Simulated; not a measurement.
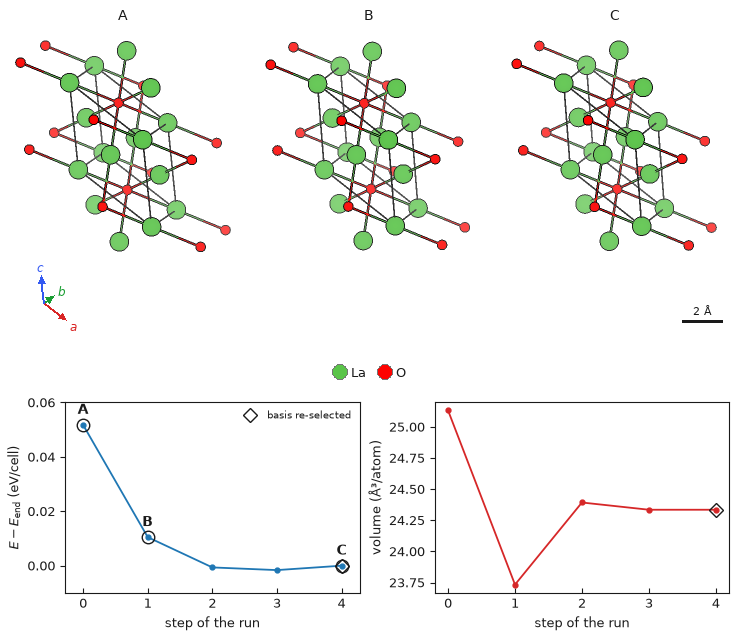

Frames of a relaxation of crystalline La₃O (a generated structure, set up in I4/mmm) (coarse preliminary run), marked on the history of the run. A ball-and-stick model of the cell of the calculation, seen slightly off an axis.

Method: DFT PBE, scalar-relativistic, plane waves, PAW. Settings: plane-wave cutoff 420 eV; k-point mesh 4 × 4 × 4; occupations gaussian; smearing width 0.1 eV; no spin polarisation; cell and atoms relaxed; force threshold 0.04 eV/Å; at most 70 steps.

### What happens along the run?

The atoms keep their places relative to the cell (all moves are under 0.005 Å). The drawn cell changes as follows: a = b = c 5.076 → 5.019 Å (−1.1 %), α 110.8° → 109.5°, β 110.8° → 109.5°, γ 106.9° → 109.5°; the volume changes by −3.2 %. Among the contacts that change: La–La 3.022 → 2.898 Å, La–O 3.022 → 2.898 Å, La–O 2.884 → 2.898 Å, La–La 2.884 → 2.898 Å. The space group (tolerance 0.01 Å) goes from I4/mmm (No. 139) to Im-3m (No. 229). Over 3 accepted moves (4 points after the start) the energy falls by 51.8 meV per cell of the calculation. All forces vanish by symmetry, so only the cell relaxes. The pressure goes from −1.34 to −0.03 GPa. At 1 point the geometry stayed and the basis and grid were re-selected for the new cell (energy shift of 1.6 meV per cell of the calculation at most each time). Energy changes below include the shifts from bases selected anew. From step 0 to 1: volume −5.6 %, energy −41.3 meV per cell of the calculation. From step 1 to 4: volume +2.5 %, energy −10.5 meV per cell of the calculation.

Timing: the PBE cell relaxation behind this (4 atoms in its input) took 7.9 s of wall time on one thread of Intel Xeon 6975P-C (Granite Rapids), with a peak memory of 0.43 GiB. Launch command: `dft run input.yaml --threads 1 --pin off --max-ram 2560MiB --backend cpu --events-out ev --progress --plain --runs-dir out`. The host was shared with other jobs. The program was a development build.
